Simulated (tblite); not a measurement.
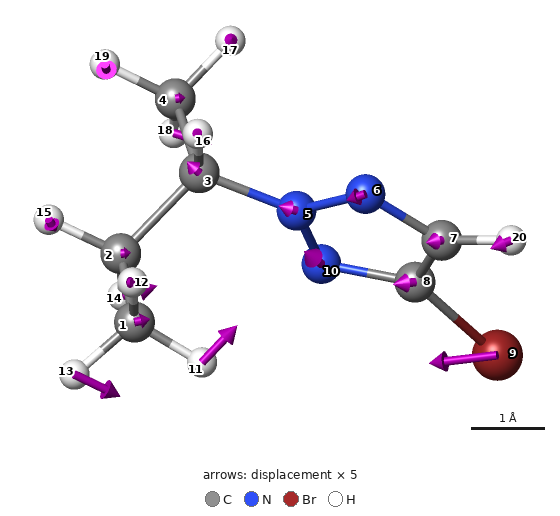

This is a relaxation of C6H10BrN3. The starting structure is drawn; purple arrows show the displacements, magnified 5 times. The two geometries are superimposed by the best rigid fit.

Style: ball-and-stick. Shown at a tilt.

Method: GFN2-xTB geometry optimisation, gas phase in tblite. 

Atoms of which element are displaced furthest, and by how much?

Answer. Bromine: up to 0.20 Å, against 0.15 Å for hydrogen.

What happened in the run?

Answer. After 51 geometry steps the energy has fallen by 22.7 kJ/mol. Br9 moves most after the best rigid fit: 0.20 Å. Largest moves by element: Br 0.20 Å, H 0.15 Å, N 0.09 Å, C 0.07 Å. Among the contacts that change: N5–N10 1.353 → 1.306 Å, N5–N6 1.344 → 1.307 Å, C2–C3 1.553 → 1.531 Å, C7–H20 1.089 → 1.069 Å. Bond angles that change, for instance: C7–C8–Br9 124.9° → 129.2°, N5–N6–C7 101.5° → 105.4°, C2–C3–N5 112.8° → 109.5°.
